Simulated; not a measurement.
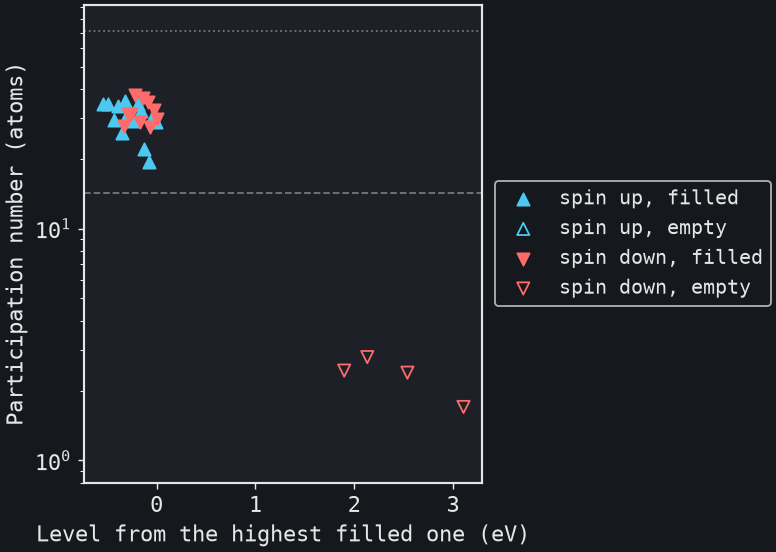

Levels near the gap of a 71-atom cell against the number of atoms over which each spreads (dotted: all atoms; dashed: a fifth of them). Host SiO₂ with F on a site of O and a vacancy of Si.

The material is Si$_{23}$O$_{47}$F (defect cell), 71 atoms in the cell, cell charge +1 e.

DFT, HSE06, PAW, plane waves, one k point, (0.25, 0.25, 0.25), 420 eV cutoff, Fermi-Dirac smearing of 0.01 eV.

### Which of these levels are localised (under the dashed line)?

4 of the 28 levels shown spread over less than a fifth of the cell: 1.90 eV (spin down, empty, over about 2 atoms, mostly O), 2.13 eV (spin down, empty, over about 3 atoms, mostly O), 2.54 eV (spin down, empty, over about 2 atoms, mostly O) and 3.11 eV (spin down, empty, over about 2 atoms, mostly O).

### How far apart are the highest filled and the lowest empty level?

The lowest empty level lies 1.90 eV above the highest filled one.

### What is the spin state?

The cell's moment is 4.0 μB.

One k point in a finite cell, so levels carry errors of tenths of an eV.

Run time: the HSE06 single point behind this (71 atoms in its input) took 85 s (wall time) on one NVIDIA H100 GPU, with 2 threads of AMD EPYC 7R13. The host was shared, and the program was a development build.
